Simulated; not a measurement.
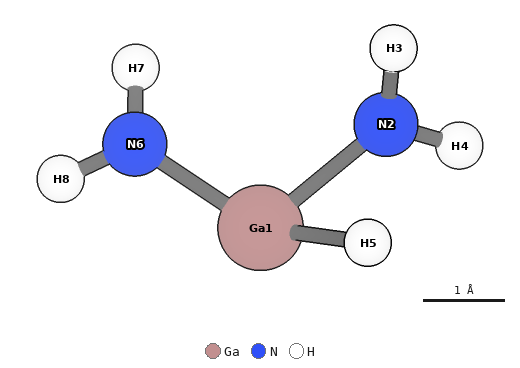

The input geometry (ball-and-stick view, seen on its broad side; atoms are numbered from 1 in the order of the input). Sticks mark near contacts.

GaN2H5: molecular dynamics (part 1 of 3)

The run: molecular dynamics of GaN2H5. Method and program: RKS BLYP-D4/def2-SVP.

It belongs to a series of runs on one base structure; here: dynamics from the highest image of the converged band. Figures and captions count atoms from 1; the log counts them from 0 in places.

### Input file
```yaml
crystal:
  periodic: [false, false, false]
  atoms:
    - { symbol: Ga, position_ang: [0.368172, 0.606143, -0.414446] }
    - { symbol: "N", position_ang: [0.891866, -0.108124, 1.419073] }
    - { symbol: H, position_ang: [0.563331, -0.888232, 2.018907] }
    - { symbol: H, position_ang: [1.577471, 0.448037, 1.951137] }
    - { symbol: H, position_ang: [1.794473, -0.110622, 0.066763] }
    - { symbol: "N", position_ang: [-1.346834, -0.058652, -0.756921] }
    - { symbol: H, position_ang: [-2.021624, -0.091505, 0.018222] }
    - { symbol: H, position_ang: [-1.835959, 0.202953, -1.620037] }
basis:
  gaussian: { orbitals: def2-SVP }
hamiltonian:
  xc: blyp
  dispersion: d4
md:
  timestep: 0.5
  n_steps: 200
  ensemble: nve
  temperature: 100.0
  initial_velocities: maxwell_boltzmann
  seed: 3232
```

Machine: 2 threads of Arm Neoverse V1, 24 GiB of memory available, shared host.

Launch command:
```bash
dft run input.yaml --threads 2 --pin off --max-ram 3072MiB --backend cpu --events-out ev --progress --plain --runs-dir out
```

### Log
```
Engine: dft, aarch64-unknown-linux-gnu
Functional definition: BLYP
  parameter beta = 0.0042
  parameter a = 0.04918
  parameter b = 0.132
  parameter c = 0.2533
  parameter d = 0.349
  exchange = b88_x(beta = beta)
  correlation = lyp_c(a = a, b = b, c = c, d = d)
989 factors; their error is unknown
mean field evaluation 1: about -55408.7236 eV, gradient 1.0e2 eV
mean field evaluation 2: about -55282.6374 eV, gradient 2.1e2 eV
mean field evaluation 4: about -55425.7914 eV, gradient 3.6e1 eV
mean field evaluation 8: about -55429.8052 eV, gradient 5.5e-1 eV
mean field evaluation 16: about -55429.7567 eV, gradient 2.4e-4 eV
mean field -55429.75665894 eV, -2037.0059855776 hartree, gradient 4.5e-5 eV, S^2 0.000000; 0 other end points of the search recorded, 0 dependent functions left out
the calculation of the forces begins
reference -55429.75696489 eV, -2037.0059968210 hartree; 25, 25 occupied and 60, 60 virtual orbitals, 989 factors
md step     0: t =     0.00 fs  T =   100.0 K  F+E_penalty+E_count = -55430.01925829 eV  E_kin = 0.077556 eV  conserved = -55429.94170229 eV  (30 SCF iters)
these checks for a lower state are left out or cut short: starts, cluster_reference, orbital_swaps, neighbouring_geometries, increment
989 factors; their error is unknown
mean field -55429.75319967 eV, -2037.0058584516 hartree, gradient 1.7e-5 eV, S^2 0.000000; 0 other end points of the search recorded, 0 dependent functions left out
the calculation of the forces begins
reference -55429.75350553 eV, -2037.0058696920 hartree; 25, 25 occupied and 60, 60 virtual orbitals, 989 factors
md step     1: t =     0.50 fs  T =    95.5 K  F+E_penalty+E_count = -55430.01568093 eV  E_kin = 0.074064 eV  conserved = -55429.94161653 eV  (32 SCF iters)
[... from here on the SCF iterations and repeated set-up lines of each step are left out, up to the last step ...]
md step     2: t =     1.00 fs  T =    83.7 K  F+E_penalty+E_count = -55430.00630161 eV  E_kin = 0.064911 eV  conserved = -55429.94139073 eV  (33 SCF iters)
md step     3: t =     1.50 fs  T =    69.0 K  F+E_penalty+E_count = -55429.99464798 eV  E_kin = 0.053533 eV  conserved = -55429.94111515 eV  (32 SCF iters)
md step     4: t =     2.00 fs  T =    56.9 K  F+E_penalty+E_count = -55429.98502078 eV  E_kin = 0.044120 eV  conserved = -55429.94090082 eV  (32 SCF iters)
md step     5: t =     2.50 fs  T =    51.5 K  F+E_penalty+E_count = -55429.98076574 eV  E_kin = 0.039933 eV  conserved = -55429.94083308 eV  (32 SCF iters)
md step     6: t =     3.00 fs  T =    54.2 K  F+E_penalty+E_count = -55429.98294688 eV  E_kin = 0.042013 eV  conserved = -55429.94093433 eV  (32 SCF iters)
md step     7: t =     3.50 fs  T =    63.0 K  F+E_penalty+E_count = -55429.98999421 eV  E_kin = 0.048838 eV  conserved = -55429.94115641 eV  (32 SCF iters)
md step     8: t =     4.00 fs  T =    73.5 K  F+E_penalty+E_count = -55429.99844221 eV  E_kin = 0.057035 eV  conserved = -55429.94140676 eV  (32 SCF iters)
md step     9: t =     4.50 fs  T =    81.0 K  F+E_penalty+E_count = -55430.00437060 eV  E_kin = 0.062782 eV  conserved = -55429.94158853 eV  (32 SCF iters)
md step    10: t =     5.00 fs  T =    81.6 K  F+E_penalty+E_count = -55430.00493099 eV  E_kin = 0.063297 eV  conserved = -55429.94163353 eV  (32 SCF iters)
md step    11: t =     5.50 fs  T =    74.7 K  F+E_penalty+E_count = -55429.99942900 eV  E_kin = 0.057907 eV  conserved = -55429.94152151 eV  (31 SCF iters)
md step    12: t =     6.00 fs  T =    62.3 K  F+E_penalty+E_count = -55429.98963851 eV  E_kin = 0.048350 eV  conserved = -55429.94128847 eV  (31 SCF iters)
md step    13: t =     6.50 fs  T =    49.2 K  F+E_penalty+E_count = -55429.97921745 eV  E_kin = 0.038196 eV  conserved = -55429.94102158 eV  (31 SCF iters)
md step    14: t =     7.00 fs  T =    40.6 K  F+E_penalty+E_count = -55429.97232770 eV  E_kin = 0.031495 eV  conserved = -55429.94083248 eV  (31 SCF iters)
md step    15: t =     7.50 fs  T =    40.1 K  F+E_penalty+E_count = -55429.97189950 eV  E_kin = 0.031090 eV  conserved = -55429.94080920 eV  (32 SCF iters)
md step    16: t =     8.00 fs  T =    48.1 K  F+E_penalty+E_count = -55429.97828333 eV  E_kin = 0.037314 eV  conserved = -55429.94096920 eV  (32 SCF iters)
md step    17: t =     8.50 fs  T =    61.6 K  F+E_penalty+E_count = -55429.98899255 eV  E_kin = 0.047747 eV  conserved = -55429.94124553 eV  (32 SCF iters)
md step    18: t =     9.00 fs  T =    75.1 K  F+E_penalty+E_count = -55429.99973688 eV  E_kin = 0.058218 eV  conserved = -55429.94151876 eV  (30 SCF iters)
md step    19: t =     9.50 fs  T =    83.3 K  F+E_penalty+E_count = -55430.00626544 eV  E_kin = 0.064591 eV  conserved = -55429.94167396 eV  (32 SCF iters)
md step    20: t =    10.00 fs  T =    83.2 K  F+E_penalty+E_count = -55430.00614983 eV  E_kin = 0.064499 eV  conserved = -55429.94165049 eV  (33 SCF iters)
md step    21: t =    10.50 fs  T =    75.1 K  F+E_penalty+E_count = -55429.99973605 eV  E_kin = 0.058273 eV  conserved = -55429.94146336 eV  (33 SCF iters)
md step    22: t =    11.00 fs  T =    62.8 K  F+E_penalty+E_count = -55429.98991991 eV  E_kin = 0.048726 eV  conserved = -55429.94119383 eV  (33 SCF iters)
md step    23: t =    11.50 fs  T =    51.5 K  F+E_penalty+E_count = -55429.98088718 eV  E_kin = 0.039933 eV  conserved = -55429.94095459 eV  (32 SCF iters)
md step    24: t =    12.00 fs  T =    45.8 K  F+E_penalty+E_count = -55429.97636262 eV  E_kin = 0.035521 eV  conserved = -55429.94084166 eV  (32 SCF iters)
md step    25: t =    12.50 fs  T =    48.0 K  F+E_penalty+E_count = -55429.97811712 eV  E_kin = 0.037224 eV  conserved = -55429.94089283 eV  (32 SCF iters)
md step    26: t =    13.00 fs  T =    57.1 K  F+E_penalty+E_count = -55429.98536621 eV  E_kin = 0.044290 eV  conserved = -55429.94107617 eV  (33 SCF iters)
md step    27: t =    13.50 fs  T =    69.5 K  F+E_penalty+E_count = -55429.99524876 eV  E_kin = 0.053937 eV  conserved = -55429.94131139 eV  (33 SCF iters)
md step    28: t =    14.00 fs  T =    80.7 K  F+E_penalty+E_count = -55430.00407298 eV  E_kin = 0.062566 eV  conserved = -55429.94150652 eV  (31 SCF iters)
md step    29: t =    14.50 fs  T =    86.6 K  F+E_penalty+E_count = -55430.00876851 eV  E_kin = 0.067180 eV  conserved = -55429.94158871 eV  (31 SCF iters)
md step    30: t =    15.00 fs  T =    85.8 K  F+E_penalty+E_count = -55430.00804955 eV  E_kin = 0.066527 eV  conserved = -55429.94152233 eV  (32 SCF iters)
md step    31: t =    15.50 fs  T =    79.5 K  F+E_penalty+E_count = -55430.00298089 eV  E_kin = 0.061662 eV  conserved = -55429.94131881 eV  (33 SCF iters)
md step    32: t =    16.00 fs  T =    71.9 K  F+E_penalty+E_count = -55429.99678005 eV  E_kin = 0.055740 eV  conserved = -55429.94103980 eV  (32 SCF iters)
md step    33: t =    16.50 fs  T =    68.4 K  F+E_penalty+E_count = -55429.99382635 eV  E_kin = 0.053042 eV  conserved = -55429.94078393 eV  (33 SCF iters)
md step    34: t =    17.00 fs  T =    74.1 K  F+E_penalty+E_count = -55429.99811255 eV  E_kin = 0.057463 eV  conserved = -55429.94064958 eV  (33 SCF iters)
md step    35: t =    17.50 fs  T =    91.6 K  F+E_penalty+E_count = -55430.01172950 eV  E_kin = 0.071045 eV  conserved = -55429.94068484 eV  (32 SCF iters)
md step    36: t =    18.00 fs  T =   120.3 K  F+E_penalty+E_count = -55430.03413960 eV  E_kin = 0.093284 eV  conserved = -55429.94085604 eV  (31 SCF iters)
md step    37: t =    18.50 fs  T =   156.8 K  F+E_penalty+E_count = -55430.06270453 eV  E_kin = 0.121645 eV  conserved = -55429.94105927 eV  (29 SCF iters)
md step    38: t =    19.00 fs  T =   197.4 K  F+E_penalty+E_count = -55430.09428750 eV  E_kin = 0.153118 eV  conserved = -55429.94116930 eV  (31 SCF iters)
md step    39: t =    19.50 fs  T =   240.0 K  F+E_penalty+E_count = -55430.12719365 eV  E_kin = 0.186099 eV  conserved = -55429.94109464 eV  (31 SCF iters)
md step    40: t =    20.00 fs  T =   286.0 K  F+E_penalty+E_count = -55430.16260361 eV  E_kin = 0.221792 eV  conserved = -55429.94081207 eV  (32 SCF iters, 3 dispersion substeps)
md step    41: t =    20.50 fs  T =   341.1 K  F+E_penalty+E_count = -55430.20495405 eV  E_kin = 0.264582 eV  conserved = -55429.94037247 eV  (32 SCF iters, 3 dispersion substeps)
md step    42: t =    21.00 fs  T =   414.3 K  F+E_penalty+E_count = -55430.26116583 eV  E_kin = 0.321279 eV  conserved = -55429.93988680 eV  (31 SCF iters, 3 dispersion substeps)
md step    43: t =    21.50 fs  T =   515.1 K  F+E_penalty+E_count = -55430.33896981 eV  E_kin = 0.399471 eV  conserved = -55429.93949913 eV  (31 SCF iters, 3 dispersion substeps)
md step    44: t =    22.00 fs  T =   651.6 K  F+E_penalty+E_count = -55430.44474971 eV  E_kin = 0.505373 eV  conserved = -55429.93937678 eV  (31 SCF iters, 3 dispersion substeps)
md step    45: t =    22.50 fs  T =   827.0 K  F+E_penalty+E_count = -55430.58111007 eV  E_kin = 0.641369 eV  conserved = -55429.93974153 eV  (32 SCF iters, 3 dispersion substeps)
md step    46: t =    23.00 fs  T =  1035.2 K  F+E_penalty+E_count = -55430.74379411 eV  E_kin = 0.802860 eV  conserved = -55429.94093440 eV  (31 SCF iters, 3 dispersion substeps)
md step    47: t =    23.50 fs  T =  1255.6 K  F+E_penalty+E_count = -55430.91718143 eV  E_kin = 0.973787 eV  conserved = -55429.94339434 eV  (30 SCF iters, 3 dispersion substeps)
md step    48: t =    24.00 fs  T =  1446.3 K  F+E_penalty+E_count = -55431.06898281 eV  E_kin = 1.121708 eV  conserved = -55429.94727476 eV  (31 SCF iters, 3 dispersion substeps)
md step    49: t =    24.50 fs  T =  1545.7 K  F+E_penalty+E_count = -55431.15016101 eV  E_kin = 1.198790 eV  conserved = -55429.95137100 eV  (31 SCF iters, 3 dispersion substeps)
md step    50: t =    25.00 fs  T =  1499.7 K  F+E_penalty+E_count = -55431.11507600 eV  E_kin = 1.163103 eV  conserved = -55429.95197287 eV  (31 SCF iters, 3 dispersion substeps)
md step    51: t =    25.50 fs  T =  1326.7 K  F+E_penalty+E_count = -55430.97402565 eV  E_kin = 1.028933 eV  conserved = -55429.94509299 eV  (30 SCF iters, 3 dispersion substeps)
md step    52: t =    26.00 fs  T =  1165.6 K  F+E_penalty+E_count = -55430.83892773 eV  E_kin = 0.903978 eV  conserved = -55429.93494961 eV  (29 SCF iters, 3 dispersion substeps)
md step    53: t =    26.50 fs  T =  1185.6 K  F+E_penalty+E_count = -55430.85366003 eV  E_kin = 0.919471 eV  conserved = -55429.93418953 eV  (29 SCF iters, 3 dispersion substeps)
md step    54: t =    27.00 fs  T =  1399.2 K  F+E_penalty+E_count = -55431.02894837 eV  E_kin = 1.085140 eV  conserved = -55429.94380854 eV  (29 SCF iters, 3 dispersion substeps)
md step    55: t =    27.50 fs  T =  1647.8 K  F+E_penalty+E_count = -55431.22958938 eV  E_kin = 1.277996 eV  conserved = -55429.95159365 eV  (30 SCF iters, 3 dispersion substeps)
md step    56: t =    28.00 fs  T =  1780.3 K  F+E_penalty+E_count = -55431.33298878 eV  E_kin = 1.380705 eV  conserved = -55429.95228408 eV  (29 SCF iters, 3 dispersion substeps)
md step    57: t =    28.50 fs  T =  1758.3 K  F+E_penalty+E_count = -55431.31278434 eV  E_kin = 1.363679 eV  conserved = -55429.94910520 eV  (30 SCF iters, 3 dispersion substeps)
md step    58: t =    29.00 fs  T =  1623.3 K  F+E_penalty+E_count = -55431.20446406 eV  E_kin = 1.258931 eV  conserved = -55429.94553264 eV  (30 SCF iters, 3 dispersion substeps)
md step    59: t =    29.50 fs  T =  1435.3 K  F+E_penalty+E_count = -55431.05601184 eV  E_kin = 1.113189 eV  conserved = -55429.94282279 eV  (30 SCF iters, 3 dispersion substeps)
md step    60: t =    30.00 fs  T =  1244.9 K  F+E_penalty+E_count = -55430.90651450 eV  E_kin = 0.965497 eV  conserved = -55429.94101795 eV  (31 SCF iters, 3 dispersion substeps)
md step    61: t =    30.50 fs  T =  1087.3 K  F+E_penalty+E_count = -55430.78319063 eV  E_kin = 0.843294 eV  conserved = -55429.93989687 eV  (31 SCF iters, 3 dispersion substeps)
md step    62: t =    31.00 fs  T =   985.3 K  F+E_penalty+E_count = -55430.70341123 eV  E_kin = 0.764126 eV  conserved = -55429.93928529 eV  (31 SCF iters, 3 dispersion substeps)
md step    63: t =    31.50 fs  T =   951.0 K  F+E_penalty+E_count = -55430.67666388 eV  E_kin = 0.737596 eV  conserved = -55429.93906783 eV  (31 SCF iters, 3 dispersion substeps)
md step    64: t =    32.00 fs  T =   989.1 K  F+E_penalty+E_count = -55430.70628584 eV  E_kin = 0.767134 eV  conserved = -55429.93915191 eV  (30 SCF iters, 3 dispersion substeps)
md step    65: t =    32.50 fs  T =  1098.1 K  F+E_penalty+E_count = -55430.79113437 eV  E_kin = 0.851662 eV  conserved = -55429.93947213 eV  (30 SCF iters, 3 dispersion substeps)
md step    66: t =    33.00 fs  T =  1272.0 K  F+E_penalty+E_count = -55430.92658350 eV  E_kin = 0.986546 eV  conserved = -55429.94003788 eV  (31 SCF iters, 3 dispersion substeps)
md step    67: t =    33.50 fs  T =  1499.8 K  F+E_penalty+E_count = -55431.10413254 eV  E_kin = 1.163150 eV  conserved = -55429.94098222 eV  (31 SCF iters, 3 dispersion substeps)
md step    68: t =    34.00 fs  T =  1762.2 K  F+E_penalty+E_count = -55431.30927263 eV  E_kin = 1.366675 eV  conserved = -55429.94259724 eV  (30 SCF iters, 3 dispersion substeps)
md step    69: t =    34.50 fs  T =  2027.2 K  F+E_penalty+E_count = -55431.51757882 eV  E_kin = 1.572251 eV  conserved = -55429.94532808 eV  (30 SCF iters, 3 dispersion substeps)
md step    70: t =    35.00 fs  T =  2243.3 K  F+E_penalty+E_count = -55431.68931238 eV  E_kin = 1.739787 eV  conserved = -55429.94952581 eV  (30 SCF iters, 3 dispersion substeps)
md step    71: t =    35.50 fs  T =  2336.8 K  F+E_penalty+E_count = -55431.76683478 eV  E_kin = 1.812345 eV  conserved = -55429.95448968 eV  (31 SCF iters, 3 dispersion substeps)
md step    72: t =    36.00 fs  T =  2234.5 K  F+E_penalty+E_count = -55431.68961361 eV  E_kin = 1.732966 eV  conserved = -55429.95664734 eV  (31 SCF iters, 3 dispersion substeps)
md step    73: t =    36.50 fs  T =  1934.1 K  F+E_penalty+E_count = -55431.44989534 eV  E_kin = 1.500047 eV  conserved = -55429.94984878 eV  (30 SCF iters, 3 dispersion substeps)
md step    74: t =    37.00 fs  T =  1594.0 K  F+E_penalty+E_count = -55431.17136826 eV  E_kin = 1.236219 eV  conserved = -55429.93514962 eV  (31 SCF iters, 3 dispersion substeps)
md step    75: t =    37.50 fs  T =  1472.3 K  F+E_penalty+E_count = -55431.07141505 eV  E_kin = 1.141844 eV  conserved = -55429.92957077 eV  (30 SCF iters, 3 dispersion substeps)
md step    76: t =    38.00 fs  T =  1658.6 K  F+E_penalty+E_count = -55431.22760035 eV  E_kin = 1.286371 eV  conserved = -55429.94122888 eV  (29 SCF iters, 3 dispersion substeps)
md step    77: t =    38.50 fs  T =  1961.8 K  F+E_penalty+E_count = -55431.47505714 eV  E_kin = 1.521504 eV  conserved = -55429.95355363 eV  (28 SCF iters, 3 dispersion substeps)
md step    78: t =    39.00 fs  T =  2145.9 K  F+E_penalty+E_count = -55431.61992817 eV  E_kin = 1.664300 eV  conserved = -55429.95562826 eV  (29 SCF iters, 3 dispersion substeps)
md step    79: t =    39.50 fs  T =  2132.2 K  F+E_penalty+E_count = -55431.60492402 eV  E_kin = 1.653639 eV  conserved = -55429.95128482 eV  (30 SCF iters, 3 dispersion substeps)
md step    80: t =    40.00 fs  T =  1971.4 K  F+E_penalty+E_count = -55431.47505297 eV  E_kin = 1.528932 eV  conserved = -55429.94612062 eV  (30 SCF iters, 3 dispersion substeps)
md step    81: t =    40.50 fs  T =  1748.6 K  F+E_penalty+E_count = -55431.29858907 eV  E_kin = 1.356160 eV  conserved = -55429.94242942 eV  (31 SCF iters, 3 dispersion substeps)
md step    82: t =    41.00 fs  T =  1531.5 K  F+E_penalty+E_count = -55431.12821333 eV  E_kin = 1.187803 eV  conserved = -55429.94041018 eV  (30 SCF iters, 3 dispersion substeps)
md step    83: t =    41.50 fs  T =  1359.7 K  F+E_penalty+E_count = -55430.99413890 eV  E_kin = 1.054547 eV  conserved = -55429.93959205 eV  (31 SCF iters, 3 dispersion substeps)
md step    84: t =    42.00 fs  T =  1250.4 K  F+E_penalty+E_count = -55430.90919662 eV  E_kin = 0.969756 eV  conserved = -55429.93944049 eV  (30 SCF iters, 3 dispersion substeps)
md step    85: t =    42.50 fs  T =  1207.5 K  F+E_penalty+E_count = -55430.87603372 eV  E_kin = 0.936482 eV  conserved = -55429.93955136 eV  (31 SCF iters, 3 dispersion substeps)
md step    86: t =    43.00 fs  T =  1229.2 K  F+E_penalty+E_count = -55430.89305991 eV  E_kin = 0.953350 eV  conserved = -55429.93970970 eV  (31 SCF iters, 3 dispersion substeps)
md step    87: t =    43.50 fs  T =  1312.6 K  F+E_penalty+E_count = -55430.95788928 eV  E_kin = 1.018000 eV  conserved = -55429.93988937 eV  (32 SCF iters, 3 dispersion substeps)
md step    88: t =    44.00 fs  T =  1453.9 K  F+E_penalty+E_count = -55431.06781789 eV  E_kin = 1.127587 eV  conserved = -55429.94023113 eV  (30 SCF iters, 3 dispersion substeps)
md step    89: t =    44.50 fs  T =  1646.0 K  F+E_penalty+E_count = -55431.21758882 eV  E_kin = 1.276558 eV  conserved = -55429.94103042 eV  (32 SCF iters, 3 dispersion substeps)
```

The BLYP-D4/def2-SVP dynamics run behind this (8 atoms in its input) needed 4.1 min of wall time on 2 threads of Arm Neoverse V1. The machine was shared, and the program was a development build.
